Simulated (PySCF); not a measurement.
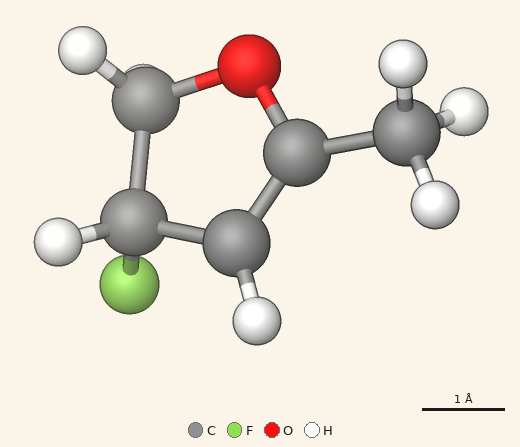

C$_{5}$H$_{7}$FO, before the relaxation. The picture is a ball-and-stick view, seen from a free direction.

The start comes from GFN2-xTB.

Method: PBE0-D3(BJ)/def2-SVP geometry optimisation, gas phase (PySCF).

```xyz
14

C     2.1763   -0.2963    0.0126
C     0.7037   -0.1064   -0.0176
C    -0.0216    0.8838   -0.5375
C    -1.4685    0.6268   -0.2609
F    -2.0056    1.5793    0.6014
C    -1.4134   -0.7452    0.4310
O    -0.0408   -1.0928    0.5584
H     2.4382   -1.2501   -0.4408
H     2.6683    0.5108   -0.5200
H     2.5214   -0.3123    1.0449
H     0.3367    1.7642   -1.0282
H    -2.1191    0.6524   -1.1421
H    -1.9153   -1.5230   -0.1505
H    -1.8611   -0.6917    1.4272
```

Question: Where does the relaxation end?

Answer: Over 8 geometry steps the energy falls by 0.050 eV. The largest force component goes from 0.92 to 0.011 eV/Å. The forces were under the threshold at step 4 (counted from 0), but the run went on from there. The atom that moves furthest after the best rigid fit is H13 (0.18 Å). By element the largest moves are H 0.18 Å, F 0.17 Å, O 0.13 Å, C 0.08 Å. Among the contacts that change: C3–H11 1.070 → 1.088 Å, C1–H10 1.089 → 1.101 Å, C2–C3 1.333 → 1.345 Å, C1–H9 1.085 → 1.097 Å. Among the angles between lasting bonds that change: C4–C3–H11 123.4° → 125.4°.

Step by step:

```json
{"step": "0", "E − E(0), eV": "0.0000", "largest force component, eV/Å": "0.9216"}
{"step": "1", "E − E(0), eV": "-0.0375", "largest force component, eV/Å": "0.1381"}
{"step": "2", "E − E(0), eV": "-0.0463", "largest force component, eV/Å": "0.0857"}
{"step": "3", "E − E(0), eV": "-0.0479", "largest force component, eV/Å": "0.0400"}
{"step": "4", "E − E(0), eV": "-0.0486", "largest force component, eV/Å": "0.0218"}
{"step": "5", "E − E(0), eV": "-0.0492", "largest force component, eV/Å": "0.0367"}
{"step": "6", "E − E(0), eV": "-0.0496", "largest force component, eV/Å": "0.0397"}
{"step": "7", "E − E(0), eV": "-0.0500", "largest force component, eV/Å": "0.0300"}
{"step": "8", "E − E(0), eV": "-0.0502", "largest force component, eV/Å": "0.0108"}
```

The structure at the end:

```xyz
14

C     2.1599   -0.2915    0.0269
C     0.6924   -0.0941   -0.0151
C    -0.0518    0.8562   -0.6094
C    -1.4723    0.6490   -0.2149
F    -1.8878    1.5904    0.7217
C    -1.4024   -0.7421    0.4107
O    -0.0284   -1.0172    0.6621
H     2.4287   -1.2756   -0.3872
H     2.6788    0.4936   -0.5359
H     2.5069   -0.2736    1.0719
H     0.3261    1.6969   -1.1869
H    -2.2002    0.7011   -1.0411
H    -1.7870   -1.5108   -0.2793
H    -1.9638   -0.7829    1.3545
```

After the run, drawn alike:

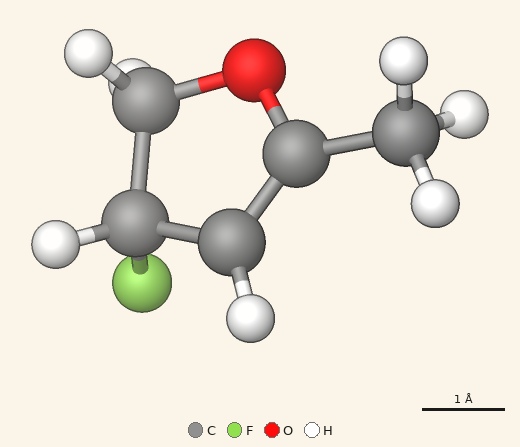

The PBE0-D3(BJ)/def2-SVP geometry optimisation behind this (14 atoms in its input) took 61 s (wall time) on one thread (processor not recorded).
